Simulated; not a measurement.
# Geometry relaxation of Hf4S8N (part 1 of 3)

The run: geometry relaxation of Hf4S8N (slab, 13 atoms in the cell). Method and program: DFT PBE+D3(BJ), scalar-relativistic, plane waves, PAW, PAW set soft_1, spin-polarised.

The input holds or restrains some coordinates. Forces given for the steps count only the free coordinates. Figures and captions count atoms from 1; the log counts them from 0 in places.

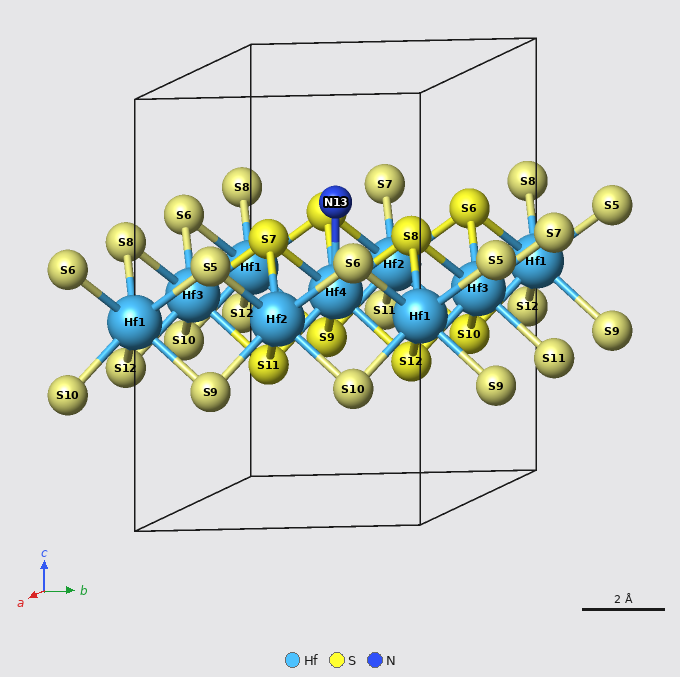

Fig. 1: The input geometry (ball-and-stick view of the cell of the calculation, with the vacuum cut short, seen slightly off an axis; neighbours outside the cell are drawn fainter; atoms are numbered from 1 in the order of the input). An atom can appear more than once, as a periodic image.

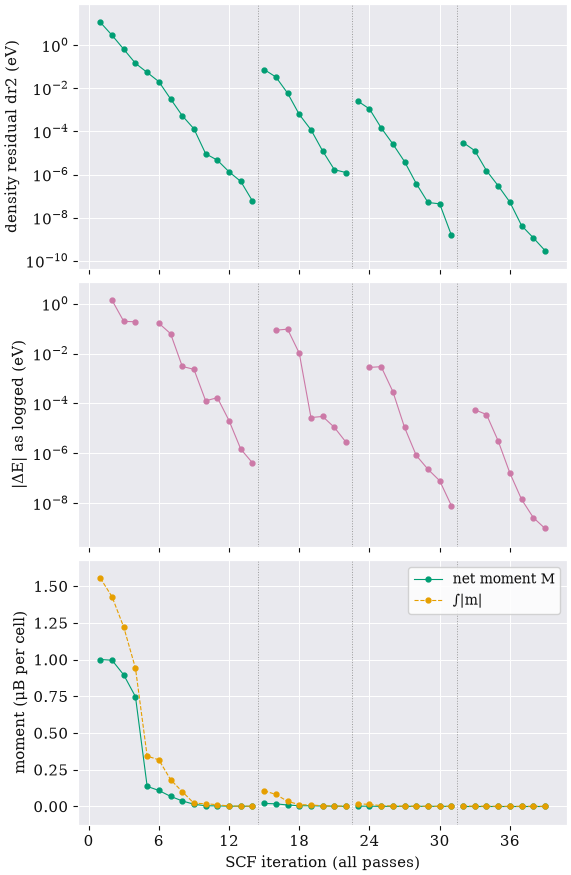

Fig. 2: Convergence of the self-consistent field: density residual dr2, size of the energy change and magnetic moment against the SCF iteration. The dotted lines part the SCF passes of the relaxation: geometry steps, rejected trials and re-solves on a re-selected basis. The passes take 14, 8, 9 and 8 iterations. The net moment goes from 1.0 to 0.0 μB per cell, and ∫|m| falls to zero.

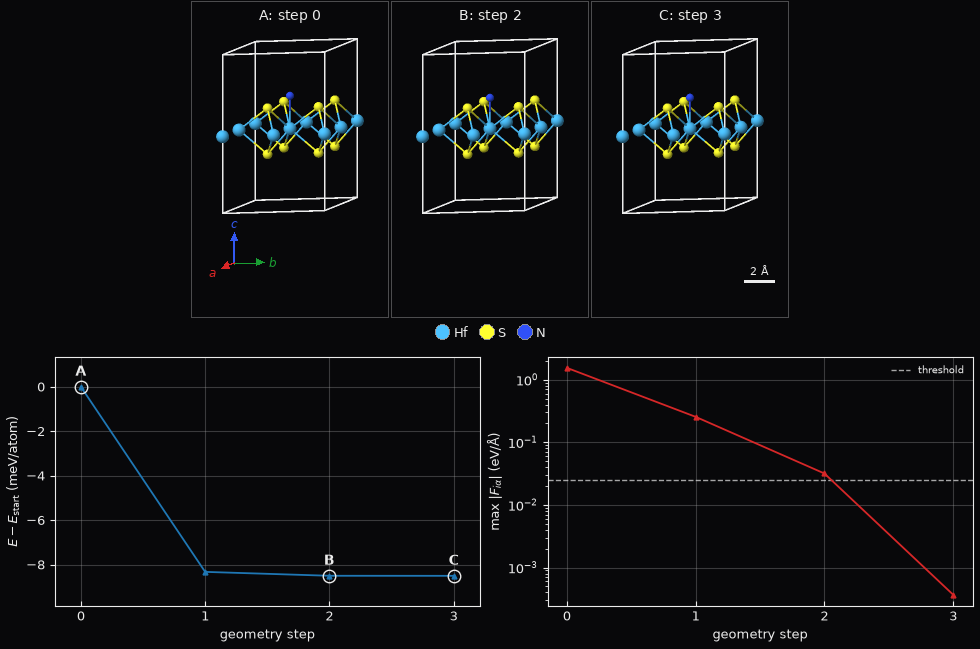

Fig. 3: Frames of the restrained relaxation (ball-and-stick view of the cell of the calculation, with the vacuum cut short, seen slightly off an axis) above the curves, on which the letters mark them (the first geometry is step 0 here and step 1 in the log).

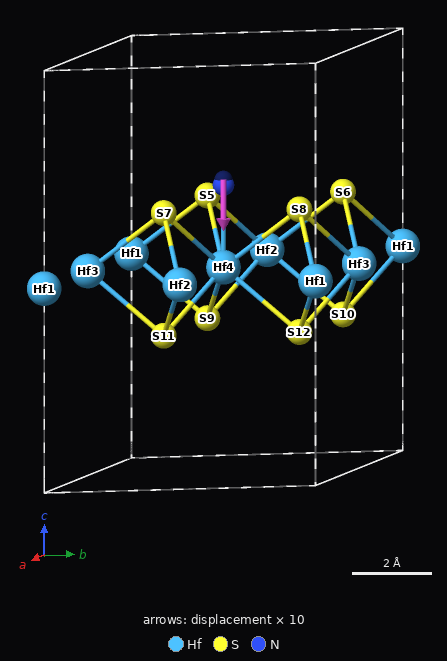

Fig. 4: Start (faint) and end (solid) with the displacements as pink arrows, magnified 10 times (ball-and-stick view of the cell of the calculation, with the vacuum cut short, seen slightly off an axis). The largest move is that of N13, 0.13 Å. S and Hf stay in place. The lattice vectors keep their values. Distances before and after: Hf4–N13 2.238 → 2.106 Å. The energy falls by 8.5 meV per atom in 3 geometry steps. The largest force component goes from 1.5 to 0.00037 eV/Å. (Atoms are counted from 1 in the order of the input.)

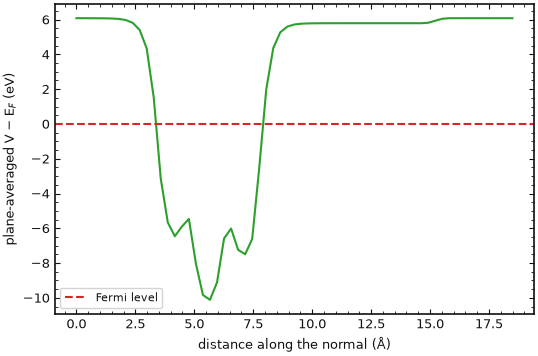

Fig. 5: Plane average of the electrostatic potential energy of an electron across the cell, from the Fermi level. The vacuum level lies 5.79 eV above the Fermi level on the upper side and 6.08 eV on the lower.

The input and output of the run follow.

**The input**
```yaml
crystal:
  lattice:
    - [7.025786096, -1.0e-10, 0.0]
    - [-3.5128930479, 6.0845092407, 0.0]
    - [0.0, 0.0, 18.6400024614]
  atoms:
    - { symbol: Hf, position: [0.0, 0.0, 0.2988197691] }
    - { symbol: Hf, position: [0.0, 0.5, 0.2988197691] }
    - { symbol: Hf, position: [0.5, 0.0, 0.2988197691] }
    - { symbol: Hf, position: [0.5, 0.5, 0.2988197691] }
    - { symbol: S, position: [0.1666666667, 0.3333333333, 0.3830472918] }
    - { symbol: S, position: [0.1666666667, 0.8333333333, 0.3830472918] }
    - { symbol: S, position: [0.6666666667, 0.3333333333, 0.3830472918] }
    - { symbol: S, position: [0.6666666667, 0.8333333333, 0.3830472918] }
    - { symbol: S, position: [0.1666666667, 0.3333333333, 0.2145922463] }
    - { symbol: S, position: [0.1666666667, 0.8333333333, 0.2145922463] }
    - { symbol: S, position: [0.6666666667, 0.3333333333, 0.2145922463] }
    - { symbol: S, position: [0.6666666667, 0.8333333333, 0.2145922463] }
    - { symbol: "N", position: [0.5, 0.5, 0.4189014185], spin: 3.0 }
basis:
  ecutwfc: 420
kpoints:
  mp_grid: { grid: [6, 6, 1] }
hamiltonian:
  xc: pbe
  pseudopotentials: { kind: paw, paw: { folder: soft_1 } }
  dispersion: d3bj
scf:
  occupations: { method: gaussian, width: 0.05 }
output:
  forces: true
  eigenvalues: true
  populations: true
magnetization:
  spin_polarized: true
relax:
  adjacent_minimum: "off"
  f_tol: 0.025
  max_steps: 16
  constraints:
    - { sites: [0, 1, 2, 3, 4, 5, 6, 7, 8, 9, 10, 11] }
    - { sites: [12], fix: xy }
efield:
  axis: 3
  dipole_correction: true
  ramp_width: 0.04
```

Run as:
```bash
dft run input.yaml --threads 2 --pin off --max-ram 6144MiB --backend cpu --events-out ev --progress --plain --runs-dir out
```

**The program's output**
```
Engine: dft, aarch64-unknown-linux-gnu
Pseudopotentials: kind: paw
Pseudopotential: Hf, paw, valence charge 26, recommended cutoff 420 eV (normal), [file]
Pseudopotential: S, paw, valence charge 6, recommended cutoff 420 eV (normal), [file]
Pseudopotential: N, paw, valence charge 5, recommended cutoff 420 eV (normal), [file]
Functional definition: PBE
  parameter kappa = 0.804
  parameter beta = 0.06672455060314922
  exchange = pbe_x(kappa = kappa, mu = beta*pi^2/3)
  correlation = pbe_c(beta = beta)
Crystal: 13 atoms, lattice volume = 796.831 Å³
Basis set: ecut = 420 eV, 15537 PW (Γ), exchange–correlation on 96×96×250 points (8 copies of the dense FFT grid, shifted against one another)
Bands: 96, of which v1, the nominal top of the filled ones, is band 79 counted from 1 (78 counted from 0)
Symmetry: 6 space group operations
k-points: 7 of 36 (time reversal used)
Non-local potential: Hf, projectors of the file, l = 0: 3, l = 1: 2, l = 2: 2, l = 3: 3
Non-local potential: S, projectors of the file, l = 0: 2, l = 1: 2, l = 2: 1
Non-local potential: N, projectors of the file, l = 0: 2, l = 1: 2, l = 2: 1
PAW form: soft (Blöchl's): semilocal exchange-correlation on the pseudo side does not see the compensation charge
PAW one-centre angular grid: Hf, 590 points (default); XC on 64 Gauss nodes
PAW one-centre angular grid: S, 110 points (default); XC on 64 Gauss nodes
PAW one-centre angular grid: N, 110 points (default); XC on 64 Gauss nodes
Initial density: superposition of atomic densities (neutral atoms: chi_scale 0, normalization atom)
Starting moments: Σ|m| = 3 μB on 1 of 13 sites
Initial wavefunctions: pseudopotential atomic-orbital guess
Functional: x = pbe(κ = 0.804, μ = 0.2195149727645171), c = pbe(β = 0.06672455060314922)
SCF iter   1: F=—  HF=-70505.686489 eV  |F-HF|=—  |Δ(HF+E_count)|=         —  Δρ=2.22e-2 (↑1.97e-2 ↓2.22e-2)  dr2=1.14e1  dr2_m=1.57e0  M=1.000 μB ∫|m|=1.554 μB  β_m=0.45  ethr=3.10e-3  p=-0.000 e·Å  D=-1.93e-6 V/Å  ΔV_dip=0.00 eV  dr2_dipole=1.68e-1  V_vac-E_F(+/−)=6.41/6.41 eV  ⟨swp⟩=8.0  Hψ=6167  notcnv=0  defer=12
Mixer restart at iter 1: flushing history
efield: sawtooth ramp at fractional position 0.7967 (placed from the atoms, in the widest stretch of the axis that holds none; the zero of the levels goes with the place), width 0.0400; the density the first Hamiltonian is built on has a dipole p = -0.000 e·Å; the dipole correction subtracts the counter field D = -1.93e-6 V/Å, which shifts the + side's vacuum level by +0.00 eV against the − side's; the planar-averaged density in the ramp window peaks in size at 3.9e-6 e/Å³
preconditioner: auto → Resta (q_TF=auto, 2.081 Å⁻¹)  ε∞=2.6  [insulator: Δε(μ)=0.129 eV  Ē_g=11.471 eV  σ=0.050 eV  W_gap=0.67  n_scr=126 (ndim 8)  ℏωp=14.7 eV  f_vac=0.643  D(μ)=1.17/eV (n_scr^D=2)  ε∞_Penn≈2.6  vacuum switching on, ρ_ref=9.5e-3 e/Å³]
spin=Collinear: Resta preconditioning applied to the charge; magnetization (m = ρ↑ − ρ↓) channel mixes plain (no charge-response kernel on spin).
SCF iter   2: F=—  HF=-70504.308630 eV  |F-HF|=—  |Δ(HF+E_count)|=    1.38e0  Δρ=1.47e-2 (↑1.25e-2 ↓1.47e-2)  dr2=2.87e0  dr2_m=7.86e-1  M=0.995 μB ∫|m|=1.427 μB  β_m=0.73  ethr=3.10e-3  p=0.141 e·Å  D=3.20e-2 V/Å  ΔV_dip=-0.60 eV  dr2_dipole=9.50e-3  V_vac-E_F(+/−)=6.08/6.68 eV  ⟨swp⟩=3.0  Hψ=2021  notcnv=0  defer=170  κ⁻¹=1.0e0(r=1)
density mixer auto → broyden: gapped, with many states about μ (density of states about μ 0.50 of a free-electron gas's, 126 screened modes)
SCF iter   3: F=—  HF=-70504.504554 eV  |F-HF|=—  |Δ(HF+E_count)|=   1.96e-1  Δρ=6.88e-3 (↑6.52e-3 ↓6.88e-3)  dr2=6.46e-1  dr2_m=1.54e-1  M=0.895 μB ∫|m|=1.220 μB  β_m=1.00  ethr=1.83e-3  p=0.086 e·Å  D=1.95e-2 V/Å  ΔV_dip=-0.36 eV  dr2_dipole=1.31e-3  V_vac-E_F(+/−)=6.02/6.38 eV  ⟨swp⟩=2.1  Hψ=2068  notcnv=0  defer=170  κ⁻¹=1.5e-1(r=2)
SCF iter   4: F=—  HF=-70504.693116 eV  |F-HF|=—  |Δ(HF+E_count)|=   1.89e-1  Δρ=2.72e-3 (↑2.72e-3 ↓2.72e-3)  dr2=1.44e-1  dr2_m=6.68e-3  M=0.747 μB ∫|m|=0.941 μB  β_m=1.00  ethr=4.11e-4  p=0.094 e·Å  D=2.14e-2 V/Å  ΔV_dip=-0.40 eV  dr2_dipole=4.48e-3  V_vac-E_F(+/−)=5.83/6.23 eV  ⟨swp⟩=3.1  Hψ=2514  notcnv=0  defer=169  κ⁻¹=3.9e-2(r=3)
SCF iter   5: F=—  HF=-70505.115678 eV  |F-HF|=—  |Δ(HF+E_count)|=         —  Δρ=3.35e-3 (↑3.35e-3 ↓3.21e-3)  dr2=5.42e-2  dr2_m=6.29e-2  M=0.136 μB ∫|m|=0.342 μB  β_m=0.36  ethr=9.18e-5  p=0.066 e·Å  D=1.49e-2 V/Å  ΔV_dip=-0.28 eV  dr2_dipole=3.68e-5  V_vac-E_F(+/−)=5.89/6.16 eV  ⟨swp⟩=2.1  Hψ=2343  notcnv=0  defer=168  κ⁻¹=3.9e-2(r=3)
SCF iter   6: F=—  HF=-70504.951082 eV  |F-HF|=—  |Δ(HF+E_count)|=   1.65e-1  Δρ=1.39e-3 (↑1.36e-3 ↓1.39e-3)  dr2=2.03e-2  dr2_m=8.91e-3  M=0.108 μB ∫|m|=0.317 μB  β_m=0.52  ethr=3.45e-5  p=0.057 e·Å  D=1.29e-2 V/Å  ΔV_dip=-0.24 eV  dr2_dipole=1.37e-5  V_vac-E_F(+/−)=5.87/6.11 eV  ⟨swp⟩=2.0  Hψ=2303  notcnv=0  defer=168  κ⁻¹=3.5e-3(r=4)
SCF iter   7: F=—  HF=-70504.888028 eV  |F-HF|=—  |Δ(HF+E_count)|=   6.31e-2  Δρ=5.39e-4 (↑4.30e-4 ↓5.39e-4)  dr2=3.22e-3  dr2_m=9.31e-4  M=0.068 μB ∫|m|=0.182 μB  β_m=0.44  ethr=1.29e-5  p=0.052 e·Å  D=1.19e-2 V/Å  ΔV_dip=-0.22 eV  dr2_dipole=1.89e-5  V_vac-E_F(+/−)=5.88/6.10 eV  ⟨swp⟩=2.3  Hψ=2337  notcnv=0  defer=168  κ⁻¹=1.8e-4(r=5)
SCF iter   8: F=—  HF=-70504.884972 eV  |F-HF|=—  |Δ(HF+E_count)|=   3.06e-3  Δρ=4.08e-4 (↑3.74e-4 ↓4.08e-4)  dr2=5.34e-4  dr2_m=1.01e-3  M=0.037 μB ∫|m|=0.100 μB  β_m=1.00  ethr=2.05e-6  p=0.053 e·Å  D=1.20e-2 V/Å  ΔV_dip=-0.22 eV  dr2_dipole=3.28e-6  V_vac-E_F(+/−)=5.86/6.09 eV  ⟨swp⟩=2.9  Hψ=2565  notcnv=0  defer=168  κ⁻¹=7.5e-5(r=6)
SCF iter   9: F=—  HF=-70504.887290 eV  |F-HF|=—  |Δ(HF+E_count)|=   2.32e-3  Δρ=1.10e-4 (↑1.10e-4 ↓8.73e-5)  dr2=1.31e-4  dr2_m=4.48e-5  M=0.014 μB ∫|m|=0.021 μB  β_m=0.30  ethr=3.40e-7  p=0.053 e·Å  D=1.21e-2 V/Å  ΔV_dip=-0.23 eV  dr2_dipole=7.53e-7  V_vac-E_F(+/−)=5.85/6.08 eV  ⟨swp⟩=3.0  Hψ=2973  notcnv=0  defer=168  κ⁻¹=1.3e-5(r=7)
SCF iter  10: F=—  HF=-70504.887418 eV  |F-HF|=—  |Δ(HF+E_count)|=   1.27e-4  Δρ=3.63e-5 (↑3.63e-5 ↓3.60e-5)  dr2=9.18e-6  dr2_m=6.81e-6  M=0.004 μB ∫|m|=0.018 μB  β_m=0.30  ethr=8.34e-8  p=0.053 e·Å  D=1.20e-2 V/Å  ΔV_dip=-0.22 eV  dr2_dipole=9.03e-8  V_vac-E_F(+/−)=5.85/6.07 eV  ⟨swp⟩=2.9  Hψ=2797  notcnv=0  defer=168  κ⁻¹=5.5e-7(r=8)
SCF iter  11: F=—  HF=-70504.887248 eV  |F-HF|=—  |Δ(HF+E_count)|=   1.70e-4  Δρ=2.79e-5 (↑2.78e-5 ↓2.79e-5)  dr2=4.61e-6  dr2_m=4.30e-6  M=0.003 μB ∫|m|=0.011 μB  β_m=1.00  ethr=5.85e-9  p=0.053 e·Å  D=1.20e-2 V/Å  ΔV_dip=-0.22 eV  dr2_dipole=2.26e-9  V_vac-E_F(+/−)=5.85/6.07 eV  ⟨swp⟩=2.6  Hψ=2519  notcnv=0  defer=168  κ⁻¹=1.1e-6(r=8)
SCF iter  12: F=—  HF=-70504.887228 eV  |F-HF|=—  |Δ(HF+E_count)|=   2.03e-5  Δρ=1.51e-5 (↑1.49e-5 ↓1.51e-5)  dr2=1.33e-6  dr2_m=1.20e-6  M=0.001 μB ∫|m|=0.002 μB  β_m=0.64  ethr=2.94e-9  p=0.053 e·Å  D=1.20e-2 V/Å  ΔV_dip=-0.22 eV  dr2_dipole=2.72e-8  V_vac-E_F(+/−)=5.85/6.07 eV  ⟨swp⟩=3.0  Hψ=3276  notcnv=0  defer=168  κ⁻¹=4.6e-7(r=8)
SCF iter  13: F=—  HF=-70504.887229 eV  |F-HF|=—  |Δ(HF+E_count)|=   1.47e-6  Δρ=6.17e-6 (↑6.12e-6 ↓6.17e-6)  dr2=4.78e-7  dr2_m=8.20e-8  M=0.001 μB ∫|m|=0.001 μB  β_m=0.64  ethr=8.45e-10  p=0.053 e·Å  D=1.20e-2 V/Å  ΔV_dip=-0.22 eV  dr2_dipole=1.58e-9  V_vac-E_F(+/−)=5.85/6.07 eV  ⟨swp⟩=2.4  Hψ=2301  notcnv=0  defer=168  κ⁻¹=2.1e-6(r=8)
SCF iter  14: F=-70504.887230 eV  HF=-70504.887229 eV  |F-HF|=7.79e-8  |Δ(HF+E_count)|=   4.11e-7  Δρ=2.54e-6 (↑2.28e-6 ↓2.54e-6)  dr2=5.91e-8  dr2_m=2.34e-8  M=0.000 μB ∫|m|=0.001 μB  ethr=3.04e-10  p=0.053 e·Å  D=1.20e-2 V/Å  ΔV_dip=-0.22 eV  dr2_dipole=1.61e-9  V_vac-E_F(+/−)=5.85/6.07 eV  ⟨swp⟩=12.9  Hψ=6096  notcnv=0
WARN: the starting moments were not kept: the SCF closed with an absolute magnetisation of 5.1e-4 μB, where they sum to 3 μB in size (1 site). That is at most 0.1 of that sum. Measured as dr2_m measures the in/out step, that magnetisation stands 8.8e-9 eV from none, at or under the dr2_threshold of 1.6e-5 eV: it is no larger than a step whose dr2_m would equal this threshold. The system may hold no moment; this SCF shows only that its start led to no more than that. To try another start: raise the starting moments (crystal.atoms[].spin, magnetization.per_species, magnetization.initial_magnetization, or on a non-collinear deck that types none of these the spinor_matrix: blocks that start its atoms; where the total moment is fixed, keep their sum and leave initial_magnetization as it is; typed ones take the place of any that the run laid by itself, positive ones on a crystal's lanthanoids without a Hubbard term where scf.initial_density.shell_occupations: [] is typed) or, if the notice of its spin-set hold's release reads "site moments contracting" or "site moments show no strong build", lengthen the hold (scf.mixing.spin_hold: { on: { confirm: 4 } }). Each may lead to a state that holds a moment. A second SCF, from the converged charge density, with the starting moments and any scf.initial_density.shell_occupations laid on it anew, would have followed, and was not run: the deck does not ask for one (magnetization.retry_lost_moments is false, the default). To let it run, set magnetization.retry_lost_moments: true and run the deck again, where that key's refused combinations let it; where memory then withholds it, that run's warning says so.
SCF 1 converged in 14 iterations: F = -70504.887230 eV  dr2 = 5.91e-8
  greatest PAW one-centre occupation: 0.999 electrons in one spin orbital (limit 2), on the Hf atom at site 2 (counted from 0), in its partial waves of l = 0
```

Run time: the PBE+D3(BJ) relaxation behind this (13 atoms in its input) took 9.5 min on 2 threads of Arm Neoverse N1, with a peak memory of 1.7 GiB. The host was shared, and the program was a development build.
